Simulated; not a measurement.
# AlF3H2: what the fields show

Input file:

```
crystal:
  periodic: [false, false, false]
  atoms:
    - {symbol: Al, position_ang: [0.267487, -0.587995, 0.114053]}
    - {symbol: F, position_ang: [-0.923213, 1.052232, -0.115968]}
    - {symbol: F, position_ang: [-0.507968, -1.586074, -0.941735]}
    - {symbol: F, position_ang: [0.019645, -0.829201, 1.724201]}
    - {symbol: H, position_ang: [-0.413597, 1.769995, -0.420935]}
    - {symbol: H, position_ang: [1.557548, 0.180943, -0.359617]}
basis:
  gaussian: {orbitals: def2-TZVPP}
hamiltonian: {xc: pbe0, dispersion: d4}
output: {orbitals: {seedname: orbitals}}
```

Launched as:

```sh
dft run in.yaml --threads 2 --pin off --events-out ev --progress --plain --max-ram 4352MiB
```

The product side of a reaction path; geometry: PBE0-D4/def2-TZVP.

All numbers below come from RKS PBE0-D4/def2-TZVPP.

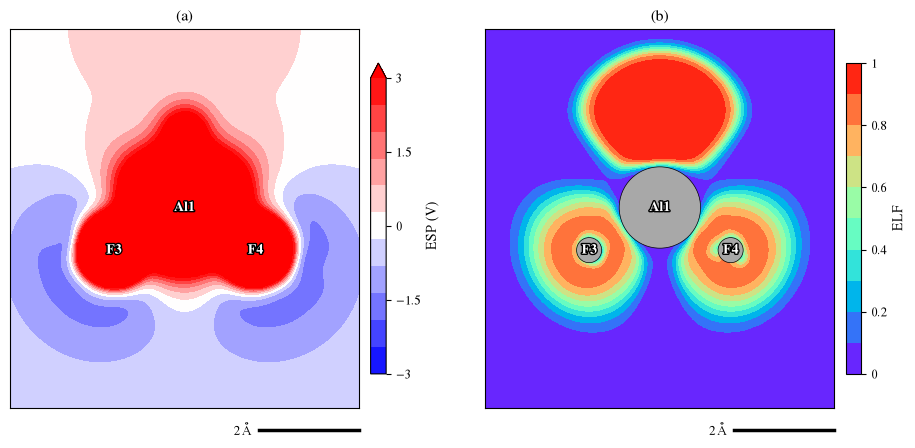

Figure 1. (a) molecular electrostatic potential; (b) ELF on the plane of atoms F3, Al1 and F4. Grey discs cover the atomic cores in the ELF map.

Read the bonding off the picture.

- Atoms in the plane: Al and F.
- Al–F (1.65 Å): the ELF peaks at about 0.85 in the valence shell of F, 0.6 Å from its nucleus, and is about 0.35 at the midpoint.
- The ELF also peaks beside F4 and F3, away from the bonds: lone-pair regions.
- In this plane, outside the dense part of the molecule, the potential is most negative (−1.7 V) near F3 and F4.

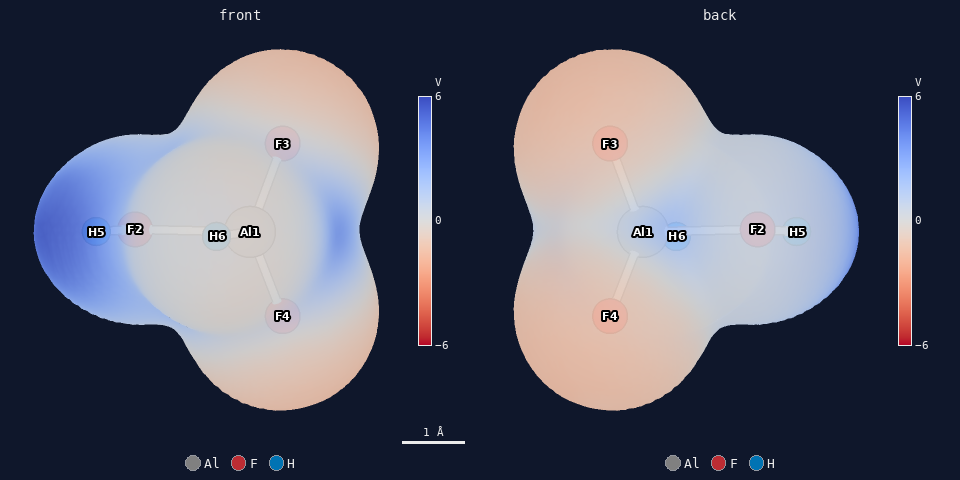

Figure 2. The electrostatic potential painted on the density surface at 0.002 e/bohr³, seen from the front and from behind; the colour scale runs from red (negative) to blue (positive).

Describe the electrostatic potential map.

The most negative region (about −1.5 V, or −35 kcal/mol for a unit charge) lies over F3 and F4, the most positive (about +5.2 V, or +120 kcal/mol for a unit charge) over H5.

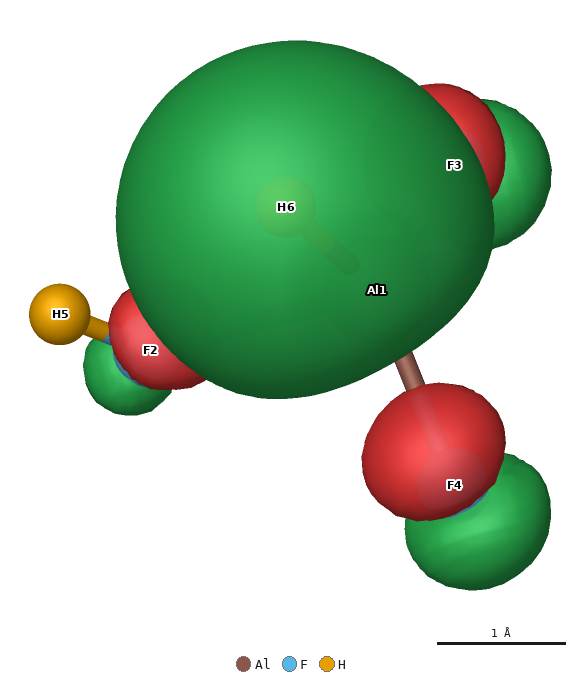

Figure 3. The HOMO at ±0.1 Å⁻³ᐟ² (green and red are the two phases), seen at a tilt.

Where does this orbital lie, and at what energy?

It lies mainly on H6 (about 50 %), Al1 (about 30 %), F4 (about 5 %) and F3 (about 5 %). Its energy is −9.41 eV.

Timing: the PBE0-D4/def2-TZVPP run behind this (6 atoms in its input) took 1.1 s (wall time) on 2 threads of Intel Xeon 6975P-C. The host was shared, so the time is rough. The program was a development build.
